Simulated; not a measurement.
**GaAs: single-point calculation**

The run: single-point calculation of GaAs (slab, 4 atoms in the cell). Method and program: DFT PBE+D3(BJ), scalar-relativistic, plane waves, PAW, PAW set soft_1, no spin polarisation.

Figures and captions count atoms from 1; the log counts them from 0 in places.

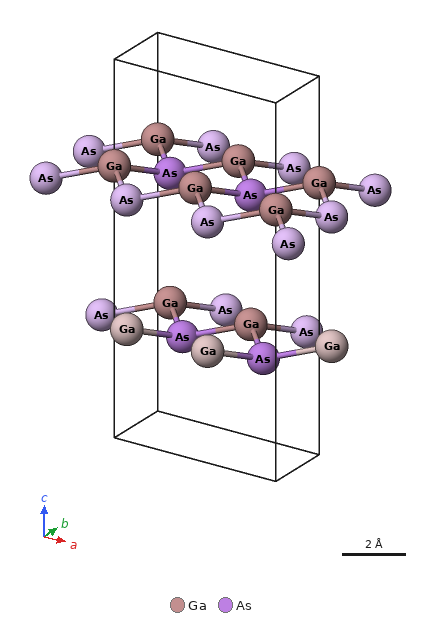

Fig. 1: The input geometry (ball-and-stick view of the 2 × 1 repeat of the cell, with the vacuum cut short, seen slightly off an axis; neighbours outside the cell are drawn fainter). Near neighbours in the crystal (not all of them lie inside the picture): Ga has 3 As at 2.40 Å; As has 3 Ga at 2.40 Å.

### Input file
```yaml
crystal:
  lattice:
    - [4.0241507803, 0.0, 0.0]
    - [-2.0120753902, 3.4850168044, 0.0]
    - [0.0, 0.0, 18.6752061101]
  atoms:
    - { symbol: Ga, position: [0.3333333333, 0.6666666667, 0.2724255371] }
    - { symbol: As, position: [0.6666666667, 0.3333333333, 0.240961196] }
    - { symbol: Ga, position: [0.0, 1.0, 0.5309288718] }
    - { symbol: As, position: [0.3333333333, 0.6666666667, 0.4994645307] }
basis:
  ecutwfc: 420
kpoints:
  mp_grid: { grid: [9, 9, 1] }
hamiltonian:
  xc: pbe
  pseudopotentials: { kind: paw, paw: { folder: soft_1 } }
  dispersion: d3bj
scf:
  occupations: { method: gaussian, width: 0.05 }
output:
  forces: true
  eigenvalues: true
  write_density: true
  write_potential: true
  elf: true
  volumetric_format: npy
efield:
  axis: 3
  dipole_correction: true
  ramp_width: 0.04
```

Launch command:
```bash
dft run input.yaml --threads 1 --pin off --max-ram 3072MiB --backend cpu --events-out ev --progress --plain --runs-dir out
```

### Output
```
Engine: dft, x86_64-unknown-linux-gnu
Pseudopotentials: kind: paw
Pseudopotential: Ga, paw, valence charge 13, recommended cutoff 420 eV (normal), [file]
Pseudopotential: As, paw, valence charge 15, recommended cutoff 420 eV (normal), [file]
Functional definition: PBE
  parameter kappa = 0.804
  parameter beta = 0.06672455060314922
  exchange = pbe_x(kappa = kappa, mu = beta*pi^2/3)
  correlation = pbe_c(beta = beta)
Crystal: 4 atoms, lattice volume = 261.905 Å³
Basis set: ecut = 420 eV, 5151 PW (Γ), exchange–correlation on 54×54×250 points (8 copies of the dense FFT grid, shifted against one another)
Bands: 34, of which v1, the nominal top of the filled ones, is band 28 counted from 1 (27 counted from 0)
Symmetry: 6 space group operations
Space group: P3m1 (ITA 156), of the structure as read, at distance tolerance 6.4e-5 Å
k-points: 12 of 81 (time reversal used)
Non-local potential: Ga, projectors of the file, l = 0: 2, l = 1: 2, l = 2: 3, l = 3: 1
Non-local potential: As, projectors of the file, l = 0: 2, l = 1: 2, l = 2: 3, l = 3: 1
PAW form: soft (Blöchl's): semilocal exchange-correlation on the pseudo side does not see the compensation charge
PAW one-centre angular grid: Ga, 590 points (default); XC on 64 Gauss nodes
PAW one-centre angular grid: As, 590 points (default); XC on 64 Gauss nodes
Initial density: superposition of atomic densities (neutral atoms: chi_scale 0, normalization atom)
Initial wavefunctions: pseudopotential atomic-orbital guess
Functional: x = pbe(κ = 0.804, μ = 0.2195149727645171), c = pbe(β = 0.06672455060314922)
SCF iter   1: F=—  HF=-17279.386526 eV  |F-HF|=—  |Δ(HF+E_count)|=         —  Δρ=2.33e-2  dr2=2.27e0  ethr=3.10e-3  p=0.000 e·Å  D=6.13e-6 V/Å  ΔV_dip=-0.00 eV  dr2_dipole=2.16e-1  V_vac-E_F(+/−)=5.97/5.97 eV  ⟨swp⟩=6.4  Hψ=1807  notcnv=0
efield: sawtooth ramp at fractional position 0.8659 (placed from the atoms, in the widest stretch of the axis that holds none; the zero of the levels goes with the place), width 0.0400; the density the first Hamiltonian is built on has a dipole p = 0.000 e·Å; the dipole correction subtracts the counter field D = 6.13e-6 V/Å, which shifts the + side's vacuum level by -0.00 eV against the − side's; the planar-averaged density in the ramp window peaks in size at 5.0e-6 e/Å³
preconditioner: auto → Resta (q_TF=auto, 2.110 Å⁻¹)  ε∞=2.0  [insulator: Δε(μ)=1.282 eV  Ē_g=13.643 eV  σ=0.050 eV  W_gap=1.00  n_scr=54 (ndim 8)  ℏωp=13.8 eV  f_vac=0.529  D(μ)=0.00/eV (n_scr^D=0)  ε∞_Penn≈2.0  vacuum switching on, ρ_ref=1.3e-2 e/Å³]
SCF iter   2: F=—  HF=-17278.931449 eV  |F-HF|=—  |Δ(HF+E_count)|=   4.55e-1  Δρ=1.16e-2  dr2=5.65e-1  ethr=3.10e-3  p=0.223 e·Å  D=1.54e-1 V/Å  ΔV_dip=-2.88 eV  dr2_dipole=1.86e-1  V_vac-E_F(+/−)=3.44/6.32 eV  ⟨swp⟩=3.8  Hψ=789  notcnv=0  defer=20
preconditioner: auto → LDOS  [insulator: Δε(μ)=0.232 eV  Ē_g=13.897 eV  σ=0.050 eV  W_gap=0.50  n_scr=54 (ndim 8)  ℏωp=13.8 eV  f_vac=0.543  D(μ)=0.56/eV (n_scr^D=2)  ε∞_Penn≈2.0  β→1.0]
SCF iter   3: F=—  HF=-17278.830861 eV  |F-HF|=—  |Δ(HF+E_count)|=   1.01e-1  Δρ=3.44e-3  dr2=5.06e-2  ethr=1.01e-3  p=0.135 e·Å  D=9.33e-2 V/Å  ΔV_dip=-1.74 eV  dr2_dipole=1.22e-3  V_vac-E_F(+/−)=3.87/5.62 eV  ⟨swp⟩=4.0  Hψ=940  notcnv=0  defer=18
SCF iter   4: F=—  HF=-17278.832395 eV  |F-HF|=—  |Δ(HF+E_count)|=   1.53e-3  Δρ=2.09e-3  dr2=4.82e-2  ethr=9.03e-5  p=0.142 e·Å  D=9.80e-2 V/Å  ΔV_dip=-1.83 eV  dr2_dipole=1.86e-3  V_vac-E_F(+/−)=3.59/5.42 eV  ⟨swp⟩=3.5  Hψ=860  notcnv=0  defer=18
SCF iter   5: F=—  HF=-17278.824733 eV  |F-HF|=—  |Δ(HF+E_count)|=   7.66e-3  Δρ=1.03e-3  dr2=4.03e-3  ethr=8.61e-5  p=0.133 e·Å  D=9.19e-2 V/Å  ΔV_dip=-1.72 eV  dr2_dipole=4.03e-4  V_vac-E_F(+/−)=3.75/5.47 eV  ⟨swp⟩=2.7  Hψ=521  notcnv=0  defer=18
SCF iter   6: F=—  HF=-17278.823584 eV  |F-HF|=—  |Δ(HF+E_count)|=   1.15e-3  Δρ=3.47e-4  dr2=6.38e-4  ethr=7.19e-6  p=0.132 e·Å  D=9.14e-2 V/Å  ΔV_dip=-1.71 eV  dr2_dipole=1.64e-4  V_vac-E_F(+/−)=3.72/5.43 eV  ⟨swp⟩=2.2  Hψ=590  notcnv=0  defer=18
SCF iter   7: F=—  HF=-17278.823436 eV  |F-HF|=—  |Δ(HF+E_count)|=   1.47e-4  Δρ=1.43e-4  dr2=5.26e-5  ethr=1.14e-6  p=0.130 e·Å  D=8.97e-2 V/Å  ΔV_dip=-1.67 eV  dr2_dipole=8.72e-6  V_vac-E_F(+/−)=3.73/5.40 eV  ⟨swp⟩=3.0  Hψ=700  notcnv=0  defer=18
SCF iter   8: F=—  HF=-17278.823383 eV  |F-HF|=—  |Δ(HF+E_count)|=   5.29e-5  Δρ=1.99e-5  dr2=3.76e-6  ethr=9.40e-8  p=0.129 e·Å  D=8.94e-2 V/Å  ΔV_dip=-1.67 eV  dr2_dipole=1.90e-6  V_vac-E_F(+/−)=3.72/5.39 eV  ⟨swp⟩=2.0  Hψ=624  notcnv=0  defer=18
SCF iter   9: F=—  HF=-17278.823383 eV  |F-HF|=—  |Δ(HF+E_count)|=   4.72e-7  Δρ=5.47e-6  dr2=1.00e-7  ethr=6.72e-9  p=0.129 e·Å  D=8.91e-2 V/Å  ΔV_dip=-1.66 eV  dr2_dipole=6.22e-10  V_vac-E_F(+/−)=3.73/5.39 eV  ⟨swp⟩=2.5  Hψ=504  notcnv=0  defer=18
SCF iter  10: F=-17278.823383 eV  HF=-17278.823383 eV  |F-HF|=8.33e-10  |Δ(HF+E_count)|=   3.56e-8  Δρ=2.08e-6  dr2=1.23e-8  ethr=1.79e-10  p=0.129 e·Å  D=8.91e-2 V/Å  ΔV_dip=-1.66 eV  dr2_dipole=5.80e-11  V_vac-E_F(+/−)=3.73/5.39 eV  ⟨swp⟩=17.8  Hψ=3276  notcnv=0
SCF 1 converged in 10 iterations: F = -17278.823383 eV  dr2 = 1.23e-8
  greatest PAW one-centre occupation: 0.999 electrons in one spin orbital (limit 2), on the As atom at site 3 (counted from 0), in its partial waves of l = 2
```

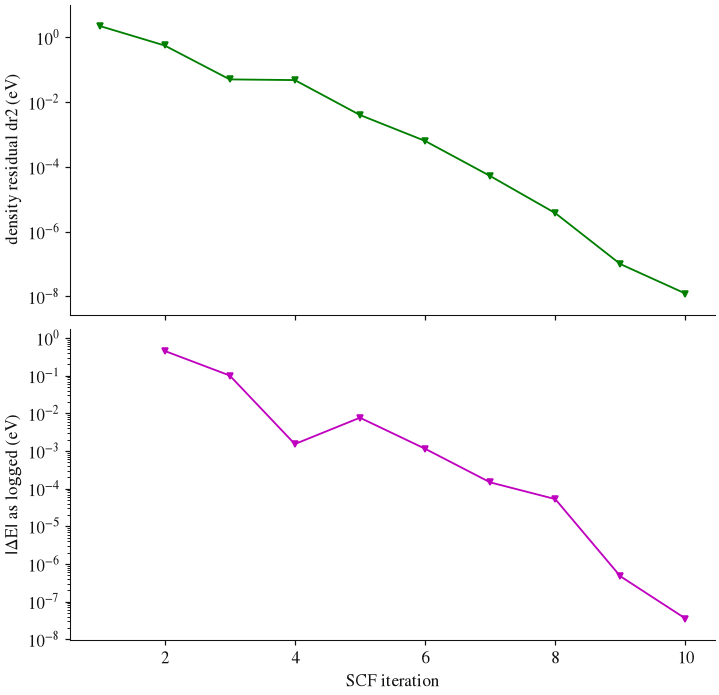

Fig. 2: Convergence of the self-consistent field: density residual dr2 and size of the energy change against the SCF iteration. The residual falls at every step.

```
WARN: The output density's exchange-correlation potential varies sharply where the density is thin. Do not read a vacuum level from v_tot or v_xc, or from such a field of the output density. On a cell that repeats whose density bears no net charge and no dipole along the vacuum's axis use v_es (v_loc + v_h of the components); under efield.dipole_correction with no amplitude use v_es + v_field, which holds any external_charges[].barrier, or the levels of the report's work_function block, which leave it out; under a non-zero efield.amplitude the vacuum is tilted and has no level; on a cell that repeats and bears such a dipole with no correction it is tilted too, and efield.dipole_correction with no amplitude gives each side of its ramp a level where efield: is served; in a cell that repeats whose density bears a net charge (total_charge, or a fill off its count) it is curved and has none; of a slab under crystal.periodic whose density bears no net charge use v_es, which has a level on each side, short of where the two are joined; of another it falls or rises all the way out and has none; of a slab beside external_charges read slab_vacuum_level instead, which it has where they leave it neutral. The grid or the basis barely resolves most such structure, and the values can differ between equally converged runs; as a rule a tighter scf.convergence.dr2_threshold does not remove it. Where the density itself ripples (under the LDA too) a higher basis.ecutwfc lessens it. The files hold the spikes' plane waves up to the density's cutoff. Files: v_tot_of_output_density and the like, and their columns of v_z.tsv (output.write_potential); v_xc_of_output_density and the like, and their columns of v_comp_z.tsv (output.write_potential_components). Measured: with its Gaussian average of σ = 0.25 Å subtracted twice, the exchange-correlation potential is over 0.1 eV at 36 of the grid points where the equally averaged density (valence and model cores) is under 1e-3 e/Å³, and 0.157 eV at the most among them, at an averaged density of 3.6e-8 e/Å³. The input density's (outcome.potential() and, of a run that writes arrays, v_tot and v_xc) is over 0.1 eV, so measured, at 5 points of its own thin density, 0.117 eV at the most. See output.write_potential in the manual, Limitations
SCF converged after 10 iterations
Free energy (F): -17278.823383 eV
Harris-Foulkes:  -17278.823383 eV  (|F-HF|=8.33e-10)
Internal energy: -17278.823383 eV  (E = F + TS)
E sigma→0 (E₀):  -17278.823383 eV
Fermi energy:    -0.235894 eV
Dipole field:    D = 0.089076 V/Å  (p = 0.128926 e·Å, saw-weighted, corrected)
Work function:   Φ+ = 3.7265 eV   Φ− = 5.3901 eV
Levels:          The Fermi level and band energies are counted from a zero that moves with the ramp; work functions are not
--- Per-component energies (eV) ---
  E_band       = -1094.109485
  E_kinetic    = 414.908860
  E_local      = -27743.832830  (includes V_loc(G=0)·N_el)
  E_nonlocal   = -975.787980
  E_hartree    = 14248.050068
  E_xc         = -265.402973
  E_vxc        = -256.261313  (∫ρ·V_xc dr)
  E_paw        = -8004.738801  (= ΣΔE_a)
  E_vpaw       = -1029.351442  (= ΣTr[D̂ρ^β])
  E_aug_tail   = -0.000430  (compensation charges beyond the density's cutoff)
  E_efield     = 0.005742  (sawtooth field / dipole correction)
  E_vefield    = 0.116166  (∫n·V_field dr)
  E_ewald      = 5048.637535
  E_disp       = -0.662575  (pairwise vdW)
  E_smearing   = -0.000000  (= −TS)
  E_closure    = 0.000000  (closes the sum)
  Σ components = -17278.823383   (vs F -17278.823383, Δ=0.00e0)
--- Forces (eV/Å), atoms counted from 1 ---
  atom   1  Ga     0.00000000    -0.00000000     0.11604972
  atom   2  As     0.00000000    -0.00000000     0.03223262
  atom   3  Ga    -0.00000000     0.00000000    -0.03964190
  atom   4  As    -0.00000000     0.00000000    -0.10861147
  max |Σ_I F_I| component: 2.90e-5 eV/Å
--- Band table (eV; the first three rows and the last of 12) ---
  k-point 0: bands = ["-35.8172", "-35.8172", "-35.7835", "-35.7835", "-35.7806", "-34.9209", "-34.9209", "-34.8841", "-34.8841", "-34.8801", "-15.7407", "-15.6407", "-15.6407", "-15.5804", "-15.5804", "-14.8531", "-14.7542", "-14.7542", "-14.6945", "-14.6945", "-12.4333", "-11.5429", "-3.8794", "-2.8565", "-1.3907", "-1.3907", "-0.5021", "-0.5021", "-0.0509", "0.8140", "2.0572", "3.4947", "3.7718", "3.7718"]
  k-point 1: bands = ["-35.8173", "-35.8171", "-35.7835", "-35.7835", "-35.7805", "-34.9210", "-34.9208", "-34.8841", "-34.8841", "-34.8800", "-15.7370", "-15.6444", "-15.6397", "-15.5822", "-15.5772", "-14.8494", "-14.7578", "-14.7531", "-14.6961", "-14.6913", "-12.3173", "-11.4268", "-3.9431", "-3.0106", "-2.3919", "-1.6215", "-1.5398", "-0.7331", "0.9168", "1.7935", "2.2386", "3.5284", "3.6757", "4.2044"]
  k-point 2: bands = ["-35.8174", "-35.8167", "-35.7837", "-35.7835", "-35.7803", "-34.9211", "-34.9204", "-34.8842", "-34.8841", "-34.8797", "-15.7289", "-15.6527", "-15.6378", "-15.5865", "-15.5684", "-14.8416", "-14.7659", "-14.7511", "-14.7003", "-14.6825", "-11.9847", "-11.0939", "-4.8391", "-3.9628", "-2.8502", "-2.1002", "-1.8631", "-1.2123", "1.3190", "2.1225", "2.3752", "3.4074", "4.0220", "4.7066"]
  k-point 11: bands = ["-35.8168", "-35.8167", "-35.7838", "-35.7837", "-35.7797", "-34.9205", "-34.9204", "-34.8844", "-34.8842", "-34.8792", "-15.7100", "-15.6658", "-15.6399", "-15.5924", "-15.5525", "-14.8236", "-14.7783", "-14.7530", "-14.7060", "-14.6668", "-10.7345", "-9.8417", "-7.2207", "-6.3372", "-4.4476", "-3.5641", "-1.3650", "-0.4253", "0.5160", "1.4615", "4.1202", "4.8678", "5.4091", "5.9674"]
```

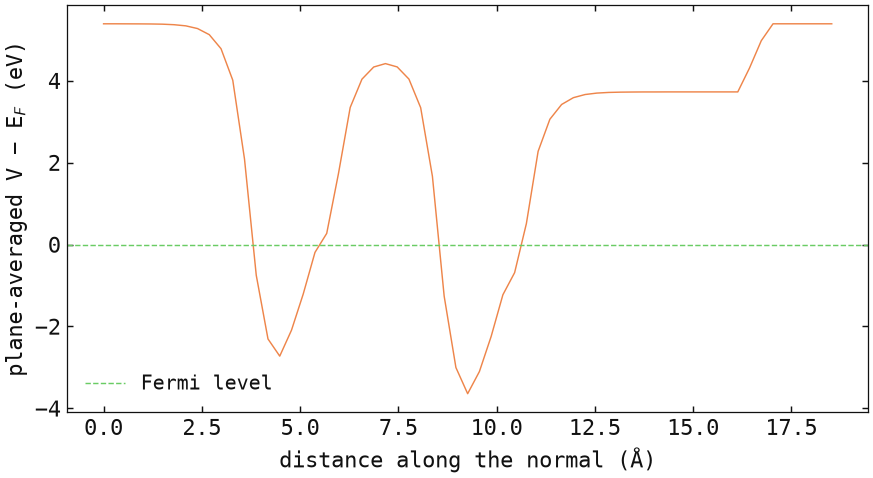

Fig. 3: Plane average of the electrostatic potential energy of an electron across the cell, from the Fermi level. The vacuum level lies 3.73 eV above the Fermi level on the upper side and 5.39 eV on the lower.

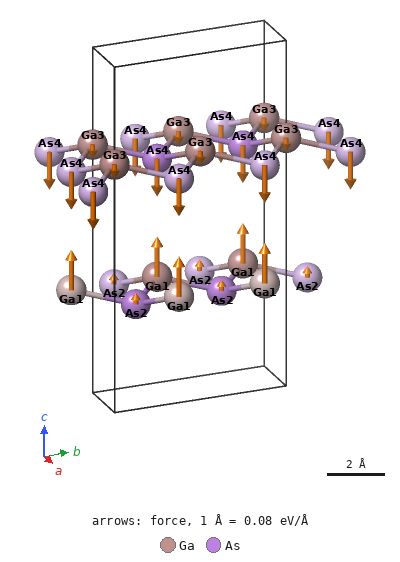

Fig. 4: Forces on the atoms as orange arrows (ball-and-stick view of the 1 × 2 repeat of the cell, with the vacuum cut short, seen slightly off an axis; neighbours outside the cell are drawn fainter; atoms are numbered from 1 in the order of the input). The largest act on Ga1 (0.12 eV/Å); As4 (0.11 eV/Å); Ga3 (0.04 eV/Å). The geometry is not a stationary point of this energy.

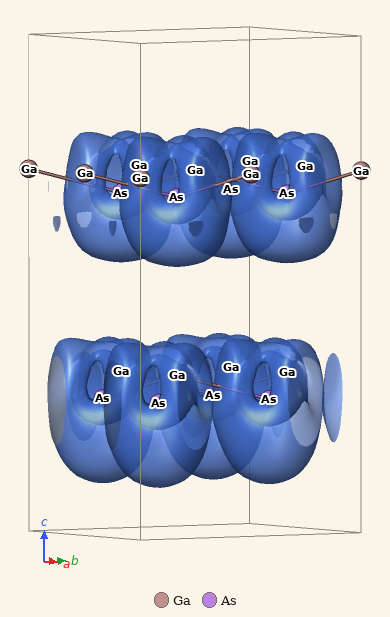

Fig. 5: Isosurface of the electron localisation function at 0.6 (blue), seen at an oblique angle. Only the valence region is drawn (cores and ρ < 0.01 e/Å³ removed). Sticks mark near contacts. Counts are for one cell; the picture repeats the cell along the surface. Along the contacts the grid gives the following. Ga–As (2.40 Å): the ELF is about 0.70 at the midpoint. The fields are those of the smooth PAW valence density.

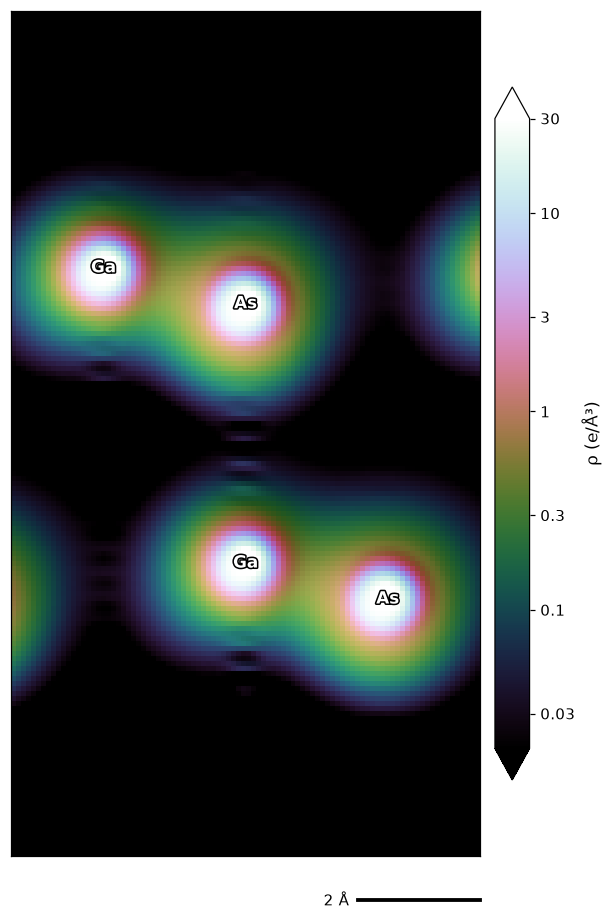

Fig. 6: Valence pseudo-density on the (110) plane of the calculation cell, a cut from vacuum to vacuum. Atoms in the plane: Ga and As. Ga–As (2.40 Å): ρ at the midpoint is about 0.53 e/Å³. The density dies away to nearly zero in the vacuum.

### Results in brief

| quantity | value |
| --- | --- |
| outcome | converged |
| electrons treated | 56 |
| free energy | −17278.8234 eV |
| work function, top face | 3.73 eV |
| work function, bottom face | 5.39 eV |
| Fermi energy | −0.236 eV |
| gap on the k-point mesh | 0.37 eV |
| work function (upper face) | 3.73 eV |
| largest force (length of the vector) | 0.116 eV/Å |
| hardware | 1 thread of Intel Xeon (Sapphire Rapids), 32 GiB of memory available, shared host |
| wall time | 10 s |
| peak memory | 0.51 GiB |

### Remarks

Warnings of the run: the exchange-correlation potential is rough where the density is thin.
